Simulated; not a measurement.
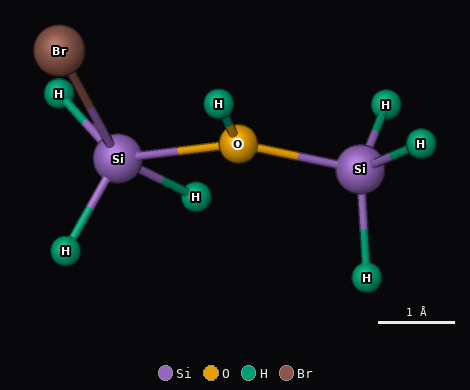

*The structure as given in the input (ball-and-stick view, seen at a tilt).*

Bond lengths as drawn: Br–Si 2.49 Å, H–O 0.99 Å, H–Si 1.48 to 1.53 Å and O–Si 1.73 to 1.96 Å.

## Molecular dynamics, with input and output: Si2H7BrO (part 1 of 4)

Si2H7BrO, computed with RKS r2SCAN/def2-SVP.

It belongs to a series of runs on one base structure; here: dynamics from the highest image of the converged band.

## Log
```
Engine: dft, aarch64-unknown-linux-gnu
Functional definition: r2SCAN
  parameter k0 = 0.174
  parameter k1 = 0.065
  parameter a1 = 4.9479
  exchange = r2scan_x(k0 = k0, k1 = k1, a1 = a1)
  correlation = r2scan_c
1286 factors; their error is unknown
mean field evaluation 1: about -87942.9413 eV, gradient 4.0e1 eV
mean field evaluation 2: about -87936.9270 eV, gradient 7.1e1 eV
mean field evaluation 4: about -87945.8418 eV, gradient 3.1e0 eV
mean field evaluation 8: about -87945.8615 eV, gradient 2.3e-2 eV
mean field evaluation 16: about -87945.7409 eV, gradient 1.5e-5 eV
mean field -87945.74089535 eV, -3231.9463661400 hartree, gradient 1.5e-5 eV, S^2 0.000000; 0 other end points of the search recorded, 0 dependent functions left out
the calculation of the forces begins
reference -87945.74090602 eV, -3231.9463665320 hartree; 39, 39 occupied and 78, 78 virtual orbitals, 1286 factors
md step     0: t =     0.00 fs  T =   300.0 K  F+E_penalty+E_count = -87945.74089535 eV  E_kin = 0.349002 eV  conserved = -87945.39189335 eV  (26 SCF iters)
these checks for a lower state are left out or cut short: starts, cluster_reference, orbital_swaps, neighbouring_geometries, increment
1286 factors; their error is unknown
mean field -87945.73486283 eV, -3231.9461444488 hartree, gradient 9.2e-6 eV, S^2 0.000000; 0 other end points of the search recorded, 0 dependent functions left out
the calculation of the forces begins
reference -87945.73487348 eV, -3231.9461448403 hartree; 39, 39 occupied and 78, 78 virtual orbitals, 1286 factors
md step     1: t =     0.50 fs  T =   294.8 K  F+E_penalty+E_count = -87945.73486283 eV  E_kin = 0.342992 eV  conserved = -87945.39187079 eV  (30 SCF iters)
[... from here on the SCF iterations and repeated set-up lines of each step are left out, up to the last step ...]
md step     2: t =     1.00 fs  T =   280.1 K  F+E_penalty+E_count = -87945.71753203 eV  E_kin = 0.325817 eV  conserved = -87945.39171483 eV  (29 SCF iters)
md step     3: t =     1.50 fs  T =   257.9 K  F+E_penalty+E_count = -87945.69152158 eV  E_kin = 0.300079 eV  conserved = -87945.39144240 eV  (29 SCF iters)
md step     4: t =     2.00 fs  T =   232.2 K  F+E_penalty+E_count = -87945.66122611 eV  E_kin = 0.270120 eV  conserved = -87945.39110621 eV  (30 SCF iters)
md step     5: t =     2.50 fs  T =   207.3 K  F+E_penalty+E_count = -87945.63197775 eV  E_kin = 0.241191 eV  conserved = -87945.39078705 eV  (30 SCF iters)
md step     6: t =     3.00 fs  T =   187.6 K  F+E_penalty+E_count = -87945.60880495 eV  E_kin = 0.218237 eV  conserved = -87945.39056777 eV  (30 SCF iters)
md step     7: t =     3.50 fs  T =   175.9 K  F+E_penalty+E_count = -87945.59514518 eV  E_kin = 0.204638 eV  conserved = -87945.39050705 eV  (30 SCF iters)
md step     8: t =     4.00 fs  T =   173.1 K  F+E_penalty+E_count = -87945.59195329 eV  E_kin = 0.201338 eV  conserved = -87945.39061536 eV  (30 SCF iters)
md step     9: t =     4.50 fs  T =   177.7 K  F+E_penalty+E_count = -87945.59755242 eV  E_kin = 0.206703 eV  conserved = -87945.39084992 eV  (29 SCF iters)
md step    10: t =     5.00 fs  T =   186.6 K  F+E_penalty+E_count = -87945.60827225 eV  E_kin = 0.217136 eV  conserved = -87945.39113614 eV  (30 SCF iters)
md step    11: t =     5.50 fs  T =   196.2 K  F+E_penalty+E_count = -87945.61958582 eV  E_kin = 0.228190 eV  conserved = -87945.39139632 eV  (30 SCF iters)
md step    12: t =     6.00 fs  T =   202.6 K  F+E_penalty+E_count = -87945.62731264 eV  E_kin = 0.235740 eV  conserved = -87945.39157231 eV  (30 SCF iters)
md step    13: t =     6.50 fs  T =   203.6 K  F+E_penalty+E_count = -87945.62852596 eV  E_kin = 0.236887 eV  conserved = -87945.39163876 eV  (30 SCF iters)
md step    14: t =     7.00 fs  T =   198.0 K  F+E_penalty+E_count = -87945.62197866 eV  E_kin = 0.230377 eV  conserved = -87945.39160163 eV  (29 SCF iters)
md step    15: t =     7.50 fs  T =   186.2 K  F+E_penalty+E_count = -87945.60806855 eV  E_kin = 0.216585 eV  conserved = -87945.39148315 eV  (29 SCF iters)
md step    16: t =     8.00 fs  T =   169.5 K  F+E_penalty+E_count = -87945.58851523 eV  E_kin = 0.197203 eV  conserved = -87945.39131262 eV  (30 SCF iters)
md step    17: t =     8.50 fs  T =   150.2 K  F+E_penalty+E_count = -87945.56590506 eV  E_kin = 0.174785 eV  conserved = -87945.39112027 eV  (27 SCF iters)
md step    18: t =     9.00 fs  T =   130.9 K  F+E_penalty+E_count = -87945.54322171 eV  E_kin = 0.152290 eV  conserved = -87945.39093180 eV  (30 SCF iters)
md step    19: t =     9.50 fs  T =   114.0 K  F+E_penalty+E_count = -87945.52343497 eV  E_kin = 0.132668 eV  conserved = -87945.39076687 eV  (30 SCF iters)
md step    20: t =    10.00 fs  T =   101.9 K  F+E_penalty+E_count = -87945.50916916 eV  E_kin = 0.118529 eV  conserved = -87945.39064027 eV  (30 SCF iters)
md step    21: t =    10.50 fs  T =    96.2 K  F+E_penalty+E_count = -87945.50244225 eV  E_kin = 0.111877 eV  conserved = -87945.39056494 eV  (30 SCF iters)
md step    22: t =    11.00 fs  T =    97.9 K  F+E_penalty+E_count = -87945.50445309 eV  E_kin = 0.113902 eV  conserved = -87945.39055117 eV  (30 SCF iters)
md step    23: t =    11.50 fs  T =   107.3 K  F+E_penalty+E_count = -87945.51541713 eV  E_kin = 0.124812 eV  conserved = -87945.39060519 eV  (30 SCF iters)
md step    24: t =    12.00 fs  T =   123.6 K  F+E_penalty+E_count = -87945.53446705 eV  E_kin = 0.143740 eV  conserved = -87945.39072708 eV  (30 SCF iters)
md step    25: t =    12.50 fs  T =   145.1 K  F+E_penalty+E_count = -87945.55965391 eV  E_kin = 0.168744 eV  conserved = -87945.39091022 eV  (30 SCF iters)
md step    26: t =    13.00 fs  T =   169.3 K  F+E_penalty+E_count = -87945.58807964 eV  E_kin = 0.196944 eV  conserved = -87945.39113569 eV  (30 SCF iters)
md step    27: t =    13.50 fs  T =   193.3 K  F+E_penalty+E_count = -87945.61620131 eV  E_kin = 0.224825 eV  conserved = -87945.39137642 eV  (30 SCF iters)
md step    28: t =    14.00 fs  T =   213.8 K  F+E_penalty+E_count = -87945.64029041 eV  E_kin = 0.248697 eV  conserved = -87945.39159360 eV  (30 SCF iters)
md step    29: t =    14.50 fs  T =   228.0 K  F+E_penalty+E_count = -87945.65702937 eV  E_kin = 0.265282 eV  conserved = -87945.39174733 eV  (30 SCF iters)
md step    30: t =    15.00 fs  T =   234.1 K  F+E_penalty+E_count = -87945.66414681 eV  E_kin = 0.272346 eV  conserved = -87945.39180115 eV  (30 SCF iters)
md step    31: t =    15.50 fs  T =   231.4 K  F+E_penalty+E_count = -87945.66098090 eV  E_kin = 0.269250 eV  conserved = -87945.39173098 eV  (30 SCF iters)
md step    32: t =    16.00 fs  T =   221.2 K  F+E_penalty+E_count = -87945.64882312 eV  E_kin = 0.257286 eV  conserved = -87945.39153662 eV  (30 SCF iters)
md step    33: t =    16.50 fs  T =   206.0 K  F+E_penalty+E_count = -87945.63087644 eV  E_kin = 0.239624 eV  conserved = -87945.39125255 eV  (30 SCF iters)
md step    34: t =    17.00 fs  T =   189.8 K  F+E_penalty+E_count = -87945.61169310 eV  E_kin = 0.220749 eV  conserved = -87945.39094458 eV  (30 SCF iters)
md step    35: t =    17.50 fs  T =   176.6 K  F+E_penalty+E_count = -87945.59613922 eV  E_kin = 0.205444 eV  conserved = -87945.39069489 eV  (27 SCF iters)
md step    36: t =    18.00 fs  T =   169.8 K  F+E_penalty+E_count = -87945.58812912 eV  E_kin = 0.197554 eV  conserved = -87945.39057483 eV  (30 SCF iters)
md step    37: t =    18.50 fs  T =   171.0 K  F+E_penalty+E_count = -87945.58953685 eV  E_kin = 0.198919 eV  conserved = -87945.39061749 eV  (30 SCF iters)
md step    38: t =    19.00 fs  T =   179.6 K  F+E_penalty+E_count = -87945.59969584 eV  E_kin = 0.208891 eV  conserved = -87945.39080436 eV  (30 SCF iters)
md step    39: t =    19.50 fs  T =   193.1 K  F+E_penalty+E_count = -87945.61567997 eV  E_kin = 0.224606 eV  conserved = -87945.39107408 eV  (30 SCF iters)
md step    40: t =    20.00 fs  T =   207.9 K  F+E_penalty+E_count = -87945.63323063 eV  E_kin = 0.241882 eV  conserved = -87945.39134903 eV  (30 SCF iters)
md step    41: t =    20.50 fs  T =   220.4 K  F+E_penalty+E_count = -87945.64794271 eV  E_kin = 0.256379 eV  conserved = -87945.39156412 eV  (29 SCF iters)
md step    42: t =    21.00 fs  T =   227.5 K  F+E_penalty+E_count = -87945.65628905 eV  E_kin = 0.264607 eV  conserved = -87945.39168157 eV  (29 SCF iters)
md step    43: t =    21.50 fs  T =   227.4 K  F+E_penalty+E_count = -87945.65623066 eV  E_kin = 0.264537 eV  conserved = -87945.39169408 eV  (30 SCF iters)
md step    44: t =    22.00 fs  T =   219.8 K  F+E_penalty+E_count = -87945.64736327 eV  E_kin = 0.255746 eV  conserved = -87945.39161713 eV  (30 SCF iters)
md step    45: t =    22.50 fs  T =   205.7 K  F+E_penalty+E_count = -87945.63072446 eV  E_kin = 0.239250 eV  conserved = -87945.39147477 eV  (30 SCF iters)
md step    46: t =    23.00 fs  T =   186.7 K  F+E_penalty+E_count = -87945.60843727 eV  E_kin = 0.217145 eV  conserved = -87945.39129245 eV  (30 SCF iters)
md step    47: t =    23.50 fs  T =   165.2 K  F+E_penalty+E_count = -87945.58330363 eV  E_kin = 0.192208 eV  conserved = -87945.39109566 eV  (30 SCF iters)
md step    48: t =    24.00 fs  T =   144.0 K  F+E_penalty+E_count = -87945.55840315 eV  E_kin = 0.167497 eV  conserved = -87945.39090580 eV  (30 SCF iters)
md step    49: t =    24.50 fs  T =   125.5 K  F+E_penalty+E_count = -87945.53672872 eV  E_kin = 0.145985 eV  conserved = -87945.39074337 eV  (30 SCF iters)
md step    50: t =    25.00 fs  T =   111.9 K  F+E_penalty+E_count = -87945.52085290 eV  E_kin = 0.130227 eV  conserved = -87945.39062577 eV  (30 SCF iters)
md step    51: t =    25.50 fs  T =   104.9 K  F+E_penalty+E_count = -87945.51264013 eV  E_kin = 0.122073 eV  conserved = -87945.39056704 eV  (23 SCF iters)
md step    52: t =    26.00 fs  T =   105.3 K  F+E_penalty+E_count = -87945.51301911 eV  E_kin = 0.122443 eV  conserved = -87945.39057577 eV  (23 SCF iters)
md step    53: t =    26.50 fs  T =   112.8 K  F+E_penalty+E_count = -87945.52184423 eV  E_kin = 0.131190 eV  conserved = -87945.39065384 eV  (30 SCF iters)
md step    54: t =    27.00 fs  T =   126.4 K  F+E_penalty+E_count = -87945.53787089 eV  E_kin = 0.147076 eV  conserved = -87945.39079480 eV  (27 SCF iters)
md step    55: t =    27.50 fs  T =   144.3 K  F+E_penalty+E_count = -87945.55886615 eV  E_kin = 0.167882 eV  conserved = -87945.39098382 eV  (30 SCF iters)
md step    56: t =    28.00 fs  T =   163.9 K  F+E_penalty+E_count = -87945.58185979 eV  E_kin = 0.190663 eV  conserved = -87945.39119698 eV  (30 SCF iters)
md step    57: t =    28.50 fs  T =   182.3 K  F+E_penalty+E_count = -87945.60353192 eV  E_kin = 0.212128 eV  conserved = -87945.39140436 eV  (30 SCF iters)
md step    58: t =    29.00 fs  T =   197.0 K  F+E_penalty+E_count = -87945.62070107 eV  E_kin = 0.229131 eV  conserved = -87945.39157036 eV  (30 SCF iters)
md step    59: t =    29.50 fs  T =   205.6 K  F+E_penalty+E_count = -87945.63087328 eV  E_kin = 0.239210 eV  conserved = -87945.39166317 eV  (30 SCF iters)
md step    60: t =    30.00 fs  T =   207.3 K  F+E_penalty+E_count = -87945.63276220 eV  E_kin = 0.241109 eV  conserved = -87945.39165345 eV  (30 SCF iters)
md step    61: t =    30.50 fs  T =   202.2 K  F+E_penalty+E_count = -87945.62670830 eV  E_kin = 0.235179 eV  conserved = -87945.39152902 eV  (30 SCF iters)
md step    62: t =    31.00 fs  T =   192.1 K  F+E_penalty+E_count = -87945.61483579 eV  E_kin = 0.223532 eV  conserved = -87945.39130338 eV  (30 SCF iters)
md step    63: t =    31.50 fs  T =   180.3 K  F+E_penalty+E_count = -87945.60081106 eV  E_kin = 0.209791 eV  conserved = -87945.39102044 eV  (30 SCF iters)
md step    64: t =    32.00 fs  T =   170.5 K  F+E_penalty+E_count = -87945.58914053 eV  E_kin = 0.198392 eV  conserved = -87945.39074889 eV  (30 SCF iters)
md step    65: t =    32.50 fs  T =   166.4 K  F+E_penalty+E_count = -87945.58410015 eV  E_kin = 0.193536 eV  conserved = -87945.39056416 eV  (30 SCF iters)
md step    66: t =    33.00 fs  T =   170.2 K  F+E_penalty+E_count = -87945.58857473 eV  E_kin = 0.198051 eV  conserved = -87945.39052336 eV  (30 SCF iters)
md step    67: t =    33.50 fs  T =   182.7 K  F+E_penalty+E_count = -87945.60320486 eV  E_kin = 0.212565 eV  conserved = -87945.39063969 eV  (30 SCF iters)
md step    68: t =    34.00 fs  T =   202.3 K  F+E_penalty+E_count = -87945.62618592 eV  E_kin = 0.235309 eV  conserved = -87945.39087730 eV  (30 SCF iters)
md step    69: t =    34.50 fs  T =   225.8 K  F+E_penalty+E_count = -87945.65379444 eV  E_kin = 0.262625 eV  conserved = -87945.39116933 eV  (30 SCF iters)
md step    70: t =    35.00 fs  T =   249.3 K  F+E_penalty+E_count = -87945.68140704 eV  E_kin = 0.289965 eV  conserved = -87945.39144242 eV  (30 SCF iters)
md step    71: t =    35.50 fs  T =   269.0 K  F+E_penalty+E_count = -87945.70463132 eV  E_kin = 0.312992 eV  conserved = -87945.39163907 eV  (29 SCF iters)
md step    72: t =    36.00 fs  T =   282.4 K  F+E_penalty+E_count = -87945.72020866 eV  E_kin = 0.328477 eV  conserved = -87945.39173148 eV  (29 SCF iters)
md step    73: t =    36.50 fs  T =   287.8 K  F+E_penalty+E_count = -87945.72649806 eV  E_kin = 0.334782 eV  conserved = -87945.39171616 eV  (27 SCF iters)
md step    74: t =    37.00 fs  T =   285.3 K  F+E_penalty+E_count = -87945.72355383 eV  E_kin = 0.331942 eV  conserved = -87945.39161217 eV  (29 SCF iters)
md step    75: t =    37.50 fs  T =   276.3 K  F+E_penalty+E_count = -87945.71287795 eV  E_kin = 0.321434 eV  conserved = -87945.39144431 eV  (29 SCF iters)
md step    76: t =    38.00 fs  T =   262.8 K  F+E_penalty+E_count = -87945.69701557 eV  E_kin = 0.305771 eV  conserved = -87945.39124504 eV  (29 SCF iters)
md step    77: t =    38.50 fs  T =   247.6 K  F+E_penalty+E_count = -87945.67906510 eV  E_kin = 0.288023 eV  conserved = -87945.39104257 eV  (30 SCF iters)
md step    78: t =    39.00 fs  T =   233.2 K  F+E_penalty+E_count = -87945.66220232 eV  E_kin = 0.271338 eV  conserved = -87945.39086449 eV  (30 SCF iters)
md step    79: t =    39.50 fs  T =   222.2 K  F+E_penalty+E_count = -87945.64924700 eV  E_kin = 0.258516 eV  conserved = -87945.39073064 eV  (30 SCF iters)
md step    80: t =    40.00 fs  T =   216.3 K  F+E_penalty+E_count = -87945.64233187 eV  E_kin = 0.251678 eV  conserved = -87945.39065393 eV  (30 SCF iters)
md step    81: t =    40.50 fs  T =   216.7 K  F+E_penalty+E_count = -87945.64268857 eV  E_kin = 0.252049 eV  conserved = -87945.39063933 eV  (30 SCF iters)
md step    82: t =    41.00 fs  T =   223.4 K  F+E_penalty+E_count = -87945.65055870 eV  E_kin = 0.259873 eV  conserved = -87945.39068580 eV  (29 SCF iters)
md step    83: t =    41.50 fs  T =   235.9 K  F+E_penalty+E_count = -87945.66521033 eV  E_kin = 0.274422 eV  conserved = -87945.39078814 eV  (30 SCF iters)
md step    84: t =    42.00 fs  T =   252.8 K  F+E_penalty+E_count = -87945.68503327 eV  E_kin = 0.294098 eV  conserved = -87945.39093552 eV  (30 SCF iters)
md step    85: t =    42.50 fs  T =   272.1 K  F+E_penalty+E_count = -87945.70770676 eV  E_kin = 0.316593 eV  conserved = -87945.39111409 eV  (30 SCF iters)
md step    86: t =    43.00 fs  T =   291.5 K  F+E_penalty+E_count = -87945.73043590 eV  E_kin = 0.339130 eV  conserved = -87945.39130590 eV  (30 SCF iters)
md step    87: t =    43.50 fs  T =   308.4 K  F+E_penalty+E_count = -87945.75027270 eV  E_kin = 0.358789 eV  conserved = -87945.39148328 eV  (30 SCF iters)
md step    88: t =    44.00 fs  T =   320.6 K  F+E_penalty+E_count = -87945.76454561 eV  E_kin = 0.372933 eV  conserved = -87945.39161306 eV  (30 SCF iters)
md step    89: t =    44.50 fs  T =   326.4 K  F+E_penalty+E_count = -87945.77137099 eV  E_kin = 0.379708 eV  conserved = -87945.39166262 eV  (30 SCF iters)
md step    90: t =    45.00 fs  T =   325.4 K  F+E_penalty+E_count = -87945.77017539 eV  E_kin = 0.378573 eV  conserved = -87945.39160250 eV  (30 SCF iters)
md step    91: t =    45.50 fs  T =   318.6 K  F+E_penalty+E_count = -87945.76210885 eV  E_kin = 0.370683 eV  conserved = -87945.39142579 eV  (30 SCF iters)
md step    92: t =    46.00 fs  T =   308.6 K  F+E_penalty+E_count = -87945.75013166 eV  E_kin = 0.358977 eV  conserved = -87945.39115425 eV  (27 SCF iters)
md step    93: t =    46.50 fs  T =   299.0 K  F+E_penalty+E_count = -87945.73863404 eV  E_kin = 0.347789 eV  conserved = -87945.39084455 eV  (29 SCF iters)
md step    94: t =    47.00 fs  T =   294.0 K  F+E_penalty+E_count = -87945.73254141 eV  E_kin = 0.341965 eV  conserved = -87945.39057676 eV  (30 SCF iters)
md step    95: t =    47.50 fs  T =   297.1 K  F+E_penalty+E_count = -87945.73607820 eV  E_kin = 0.345650 eV  conserved = -87945.39042836 eV  (30 SCF iters)
md step    96: t =    48.00 fs  T =   310.4 K  F+E_penalty+E_count = -87945.75157015 eV  E_kin = 0.361123 eV  conserved = -87945.39044693 eV  (29 SCF iters)
md step    97: t =    48.50 fs  T =   333.6 K  F+E_penalty+E_count = -87945.77872708 eV  E_kin = 0.388099 eV  conserved = -87945.39062789 eV  (29 SCF iters)
md step    98: t =    49.00 fs  T =   364.3 K  F+E_penalty+E_count = -87945.81470984 eV  E_kin = 0.423792 eV  conserved = -87945.39091778 eV  (29 SCF iters)
md step    99: t =    49.50 fs  T =   398.6 K  F+E_penalty+E_count = -87945.85494574 eV  E_kin = 0.463710 eV  conserved = -87945.39123610 eV  (29 SCF iters)
md step   100: t =    50.00 fs  T =   432.3 K  F+E_penalty+E_count = -87945.89436072 eV  E_kin = 0.502855 eV  conserved = -87945.39150606 eV  (29 SCF iters)
md step   101: t =    50.50 fs  T =   461.5 K  F+E_penalty+E_count = -87945.92857758 eV  E_kin = 0.536902 eV  conserved = -87945.39167589 eV  (29 SCF iters)
md step   102: t =    51.00 fs  T =   484.0 K  F+E_penalty+E_count = -87945.95473864 eV  E_kin = 0.563010 eV  conserved = -87945.39172820 eV  (29 SCF iters)
md step   103: t =    51.50 fs  T =   498.7 K  F+E_penalty+E_count = -87945.97181056 eV  E_kin = 0.580135 eV  conserved = -87945.39167603 eV  (29 SCF iters)
md step   104: t =    52.00 fs  T =   506.2 K  F+E_penalty+E_count = -87945.98042471 eV  E_kin = 0.588875 eV  conserved = -87945.39155013 eV  (29 SCF iters)
md step   105: t =    52.50 fs  T =   508.1 K  F+E_penalty+E_count = -87945.98243030 eV  E_kin = 0.591047 eV  conserved = -87945.39138380 eV  (29 SCF iters)
md step   106: t =    53.00 fs  T =   506.4 K  F+E_penalty+E_count = -87945.98036437 eV  E_kin = 0.589156 eV  conserved = -87945.39120867 eV  (29 SCF iters)
md step   107: t =    53.50 fs  T =   503.6 K  F+E_penalty+E_count = -87945.97695441 eV  E_kin = 0.585906 eV  conserved = -87945.39104886 eV  (29 SCF iters)
md step   108: t =    54.00 fs  T =   501.8 K  F+E_penalty+E_count = -87945.97473058 eV  E_kin = 0.583812 eV  conserved = -87945.39091890 eV  (29 SCF iters)
md step   109: t =    54.50 fs  T =   502.8 K  F+E_penalty+E_count = -87945.97576838 eV  E_kin = 0.584940 eV  conserved = -87945.39082839 eV  (29 SCF iters)
md step   110: t =    55.00 fs  T =   507.8 K  F+E_penalty+E_count = -87945.98152885 eV  E_kin = 0.590746 eV  conserved = -87945.39078273 eV  (29 SCF iters)
md step   111: t =    55.50 fs  T =   517.5 K  F+E_penalty+E_count = -87945.99276219 eV  E_kin = 0.601976 eV  conserved = -87945.39078613 eV  (27 SCF iters)
md step   112: t =    56.00 fs  T =   531.7 K  F+E_penalty+E_count = -87946.00943541 eV  E_kin = 0.618593 eV  conserved = -87945.39084279 eV  (29 SCF iters)
md step   113: t =    56.50 fs  T =   549.9 K  F+E_penalty+E_count = -87946.03067314 eV  E_kin = 0.639718 eV  conserved = -87945.39095494 eV  (29 SCF iters)
md step   114: t =    57.00 fs  T =   570.4 K  F+E_penalty+E_count = -87946.05473943 eV  E_kin = 0.663623 eV  conserved = -87945.39111687 eV  (29 SCF iters)
```

Run time: the r2SCAN/def2-SVP dynamics run behind this (11 atoms in its input) needed 6.5 min on 4 threads of Arm Neoverse V2, with a peak memory of 0.19 GiB. Launch command: `dft run input.yaml --threads 4 --pin off --max-ram 5120MiB --backend cpu --events-out ev --progress --plain --runs-dir out`. The host was shared with other jobs. The program was a development build.
